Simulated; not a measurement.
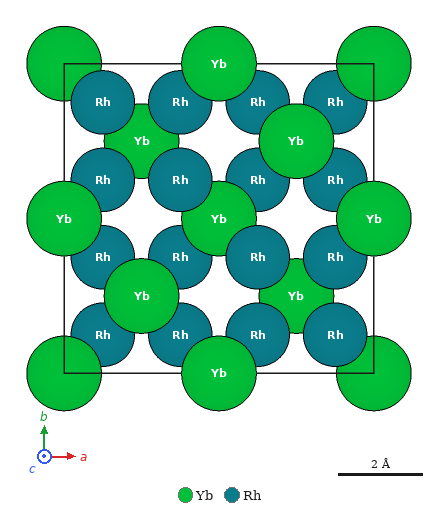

This is the input geometry for a relaxation of crystalline YbRh2 (a generated structure, set up in Fd-3m). Style: spheres-only. Shown: the conventional cell (4 times the calculation's cell), along the c axis. Lengths and directions refer to the drawn axes.

Computed with an electronic-structure code, DFT PBEsol, scalar-relativistic, plane waves, PAW.

The input:
```yaml
crystal:
  lattice:
    - [0.0, 3.72834401, 3.72834401]
    - [3.72834401, 0.0, 3.72834401]
    - [3.72834401, 3.72834401, 0.0]
  atoms:
    - { symbol: Yb, position: [0.75, 0.75, 0.75] }
    - { symbol: Yb, position: [0.5, 0.5, 0.5] }
    - { symbol: Rh, position: [0.125, 0.125, 0.125] }
    - { symbol: Rh, position: [0.625, 0.125, 0.125] }
    - { symbol: Rh, position: [0.125, 0.625, 0.125] }
    - { symbol: Rh, position: [0.125, 0.125, 0.625] }
basis:
  ecutwfc: 420
kpoints:
  mp_grid: { grid: [8, 8, 8] }
hamiltonian:
  xc: pbesol
scf:
  occupations: { method: gaussian, width: 0.05 }
output:
  forces: true
  stress: true
  eigenvalues: true
  write_density: true
  write_potential: true
  elf: true
  volumetric_format: npy
relax:
  adjacent_minimum: "off"
  f_tol: 0.005
  max_steps: 80
  cell: { stress_tol: 0.05 }
```

Launched with:
```bash
dft run input.yaml --threads 8 --pin off --max-ram 14336MiB --backend cpu --events-out ev --progress --plain --runs-dir out
```

Predict the outcome.

After 2 accepted moves (4 points after the start) the energy has fallen by 20.7 meV per cell of the calculation. All forces vanish by symmetry, so only the cell relaxes. Pressure: −3.13 GPa at the start and 0.00 GPa at the end. The line search rejected the trial step at point 1 of the run. At 1 point the geometry stayed and the basis and grid were re-selected for the new cell (energy shift of 0.8 meV per cell of the calculation at most each time). The atoms keep their places relative to the cell (all moves are under 0.005 Å). The volume changes by −2.0 %, with a = b = c 7.457 → 7.407 Å (−0.7 %). Some distances before and after: Yb1–Yb2 3.229 → 3.207 Å, Yb1–Rh3 3.091 → 3.071 Å, Rh3–Rh4 2.636 → 2.619 Å. The space group stays Fd-3m (No. 227).

Step by step:

```csv
step,"E − E(0), meV/atom","pressure, GPa","volume, Å³/atom",note
0,0.00,-3.13,17.275,
1,-0.10,3.47,16.588,rejected
2,-3.57,-0.13,16.942,
3,-3.58,0.00,16.929,
4,-3.44,0.00,16.929,"same geometry, new basis"
```

The structure at the end:

```
CELL_PARAMETERS angstrom
0.00000 3.70327 3.70327
3.70327 0.00000 3.70327
3.70327 3.70327 0.00000
ATOMIC_POSITIONS crystal
Yb 0.75000 0.75000 0.75000
Yb 0.50000 0.50000 0.50000
Rh 0.12500 0.12500 0.12500
Rh 0.62500 0.12500 0.12500
Rh 0.12500 0.62500 0.12500
Rh 0.12500 0.12500 0.62500
```

Limits of the set-up: 4f states are treated without a Hubbard U.

Cost: the PBEsol cell relaxation behind this (6 atoms in its input) took 8.3 s of wall time on 8 threads of Intel Xeon 6975P-C (Granite Rapids), with a peak memory of 0.78 GiB. The host was shared, and the program was a development build.
